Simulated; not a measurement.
**Co (sc type): how the settings move a single-point run**

Question: which choices in the input matter for Co (sc type)?

Program: an electronic-structure code. Level of theory: reference: DFT, PBE, all-electron PAW with datasets made for the crystal, scalar-relativistic. These are calculated values, not measurements.

## 1. The structure to begin with

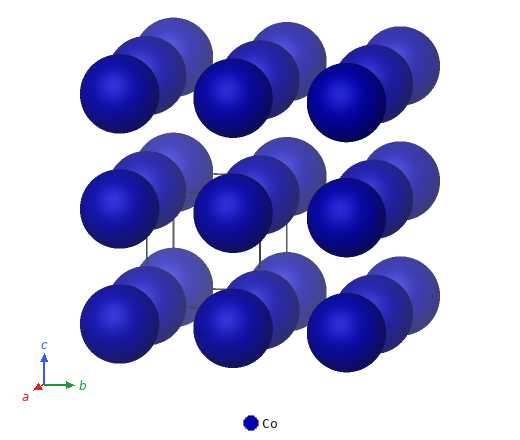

Start, viewed slightly off an axis; cobalt blue. 2×2×2 cells are drawn. Atoms on the faces are drawn again on the opposite ones.

As a file:

```cif
data_structure
_symmetry_space_group_name_H-M 'Pm-3m'
_symmetry_Int_Tables_number 221
_cell_length_a 2.1356
_cell_length_b 2.1356
_cell_length_c 2.1356
_cell_angle_alpha 90.000
_cell_angle_beta 90.000
_cell_angle_gamma 90.000
_cell_volume 9.74
loop_
_atom_site_label
_atom_site_type_symbol
_atom_site_symmetry_multiplicity
_atom_site_Wyckoff_symbol
_atom_site_fract_x
_atom_site_fract_y
_atom_site_fract_z
_atom_site_occupancy
Co1 Co 1 a 0.00000 0.00000 0.00000 1
```

## 2. Reference

File input.yaml:

```yaml
crystal:
  lattice:
    - [2.1355880273, 0.0, 0.0]
    - [0.0, 2.1355880273, 0.0]
    - [0.0, 0.0, 2.1355880273]
  atoms:
    - { symbol: Co, position: [0.0, 0.0, 0.0], spin: 1.7 }
magnetization:
  spin_polarized: true
kpoints:
  mp_grid: { grid: [17, 17, 17] }
scf:
  occupations: { method: fermi_dirac, width: 0.05 }
hamiltonian:
  xc: pbe
  pseudopotentials: { kind: all_electron, datasets: crystal }
output:
  forces: true
  stress: true
  eigenvalues: true
```

On the command line:

```sh
$ dft run input.yaml --threads 1 --pin off --max-ram 3072MiB --backend cpu --events-out ev --progress --plain --runs-dir out
```

The main lines of its log:

```text
[...]
Basis set: ecut = 460 eV, 203 PW (Γ), exchange–correlation on 30×30×30 points (8 copies of the dense FFT grid, shifted against one another)
[...]
Magnetic group: BNS 221.92 (UNI 1594), of the structure as read, at distance tolerance 2.1e-5 Å
k-points: 165 of 4913
[...]
SCF iter   1: F=—  HF=-37916.311458 eV  |F-HF|=—  |Δ(HF+E_count)|=         —  Δρ=1.10e-2 (↑1.10e-2 ↓5.35e-3)  dr2=5.79e-3  dr2_m=8.82e-4  M=1.370 μB ∫|m|=1.414 μB  β_m=0.30  ethr=2.72e-5  ⟨swp⟩=3.8  Hψ=29030  notcnv=0
preconditioner: auto → none  [metal: Δε(μ)=0.013 eV  Ē_g=17.903 eV  σ=0.050 eV  W_gap=0.06  n_scr=6 (ndim 8)  ℏωp=35.7 eV  f_vac=0.000  D(μ)=1.22/eV (n_scr^D=18)]
SCF iter   2: F=—  HF=-37916.304961 eV  |F-HF|=—  |Δ(HF+E_count)|=   6.50e-3  Δρ=9.46e-3 (↑9.46e-3 ↓5.43e-3)  dr2=6.92e-3  dr2_m=4.54e-4  M=1.371 μB ∫|m|=1.415 μB  β_m=0.54  ethr=2.72e-5  ⟨swp⟩=2.8  Hψ=8141  notcnv=0
[...]
SCF iter   6: F=—  HF=-37916.303185 eV  |F-HF|=—  |Δ(HF+E_count)|=   1.54e-5  Δρ=3.86e-5 (↑1.57e-5 ↓3.86e-5)  dr2=3.35e-8  dr2_m=5.31e-8  M=1.369 μB ∫|m|=1.414 μB  β_m=0.85  ethr=1.63e-7  ⟨swp⟩=2.2  Hψ=7597  notcnv=0
SCF iter   7: F=-37916.303185 eV  HF=-37916.303185 eV  |F-HF|=8.73e-9  |Δ(HF+E_count)|=   1.99e-7  Δρ=1.33e-5 (↑1.33e-5 ↓4.98e-6)  dr2=1.32e-8  dr2_m=3.42e-9  M=1.369 μB ∫|m|=1.414 μB  ethr=1.97e-10  ⟨swp⟩=3.0  Hψ=10263  notcnv=0
[...]
SCF converged after 7 iterations
Magnetization: 1.3694 μB (9.1847 up, 7.8153 down)
[...]
Free energy (F): -37916.303186 eV
[...]
E sigma→0 (E₀):  -37916.298121 eV
[...]
Fermi energy:    22.018606 eV
[...]
  P = ⅓ Tr σ = 69.5699 GPa (695.699 kbar)
[...]
```

Run time: 24 s. Hardware: 1 thread of Arm Neoverse V1, shared host; peak memory 0.6 GiB.

## 3. Changing settings: occupations.method gaussian, occupations.width 0.01

Edit input.yaml of step 2 so:

```diff
@@ -12,3 +12,3 @@
 scf:
-  occupations: { method: fermi_dirac, width: 0.05 }
+  occupations: { method: gaussian, width: 0.01 }
 hamiltonian:
```

On the command line:

```sh
$ dft run input.yaml --threads 1 --pin off --max-ram 3072MiB --backend cpu --events-out ev --progress --plain --runs-dir out
```

What it wrote, cut to the lines that bear on the results:

```text
[...]
Pseudopotentials: kind: all_electron
Pseudopotential: Co, paw, valence charge 17, recommended cutoff 460 eV (normal), Koelling and Harmon's equation, gaussian nucleus
Functional definition: PBE
[...]
a search for the magnetic state begins, with frozen cores and fixed partial waves. It gives no result and prints no iterations
the search for the magnetic state of this step took 10 SCF iterations with frozen cores. It stayed in its first state, in which the spheres begin
Crystal: 1 atoms, lattice volume = 9.740 Å³
Basis set: ecut = 460 eV, 203 PW (Γ), exchange–correlation on 30×30×30 points (8 copies of the dense FFT grid, shifted against one another)
Bands: 14, of which v1, the nominal top of the filled ones, is band 9 counted from 1 (8 counted from 0)
Symmetry: 48 space group operations
Space group: Pm-3m (ITA 221), of the structure as read, at distance tolerance 2.1e-5 Å
Magnetic group: BNS 221.92 (UNI 1594), of the structure as read, at distance tolerance 2.1e-5 Å
k-points: 165 of 4913
[...]
Starting moments: Σ|m| = 1.7 μB on 1 of 1 site; this step starts from the density that it was given
[...]
SCF iter   1: F=—  HF=-37916.306322 eV  |F-HF|=—  |Δ(HF+E_count)|=         —  Δρ=1.10e-2 (↑1.10e-2 ↓5.42e-3)  dr2=5.81e-3  dr2_m=8.46e-4  M=1.368 μB ∫|m|=1.413 μB  β_m=0.30  ethr=2.73e-5  ⟨swp⟩=3.8  Hψ=29017  notcnv=0
[...]
SCF converged after 8 iterations
Magnetization: 1.3722 μB (9.1861 up, 7.8139 down)
Absolute magnetization: 1.4174 μB (∫|ρ↑−ρ↓|)
Spin contamination: -0.0113 ħ² per cell (⟨S²⟩ above its minimum at these occupations)
Per-site moments (μB) at R_I (Å): [(1.3645118946108836, 0.88093006126125)]
Free energy (F): -37916.298010 eV
[...]
E sigma→0 (E₀):  -37916.297966 eV
Entropy (-TS):   -0.000088 eV (-0.088 meV/atom)
Past the cutoff: the bands carry plane waves up to 1.75 times it, of which those up to 1.5 times it add -0.000327 eV an atom, each by itself; the spheres take 0.000209 eV an atom off the energy for waves past 1.75 times it
By the cutoff:   a pressure is off by up to 0.008 GPa (1.2 times the spheres' own share and the shells' term, over an atom's volume, and 0.004 GPa: a bound that held against runs at twice the plane waves)
Past the cutoffs: a stress includes 0.0014 GPa for waves and charges beyond them, in addition to the slope of what the spheres take
In the spheres:  the bands' charges fall short by 1.0e-7 e at most (sound up to 1e-3)
Fermi energy:    22.008358 eV
[...]
  The terms above E_closure are by the made datasets' own strengths, without shells solved beside the bands.
--- Forces (eV/Å), atoms counted from 1 ---
  atom   1  Co     0.00000000     0.00000000     0.00000000
[...]
--- Stress (GPa, compression-positive) ---
       69.424951       0.000000       0.000000
        0.000000      69.424951       0.000000
        0.000000       0.000000      69.424951
  P = ⅓ Tr σ = 69.4250 GPa (694.250 kbar)
--- Band table (eV; the first three rows and the last of 330) ---
  k-point 0 ↑: bands = ["-74.2691", "-37.1040", "-37.1040", "-37.1040", "12.1648", "16.6527", "16.6527", "21.6238", "21.6238", "21.6238", "44.4318"]
[...]
```

Run time: 25 s. Hardware: 1 thread of Arm Neoverse V1, shared host; peak memory 0.6 GiB.

Changing the smearing leaves the energy as it was (+0.2 meV/atom). Cost: 8 SCF cycles against 7.

## 4. Comparison

```csv
run,ending,energy change,pressure (GPa),abs. moment (μB),force (eV/Å),cycles,time
reference,converged,0,69.6,1.41,0.00,7,24 s
"1: occupations.method gaussian, occupations.width 0.01",converged,+0.2 meV/atom (σ→0),69.4,1.42,0.00,8,25 s
```

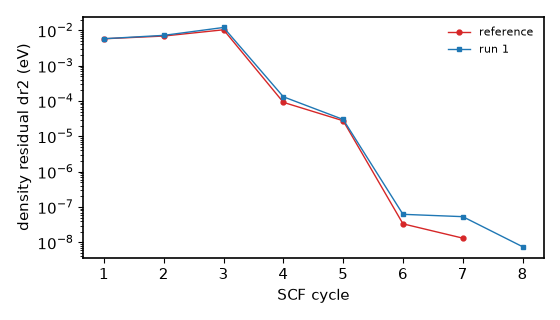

Residual by cycle in the longest SCF loop of each run; runs are numbered as in the table.

Changing the smearing leaves the energy as it was (+0.2 meV/atom). Cost: 8 SCF cycles against 7. The structure is not at rest: the sound run finds 70 GPa, so these are no properties of the relaxed crystal. 
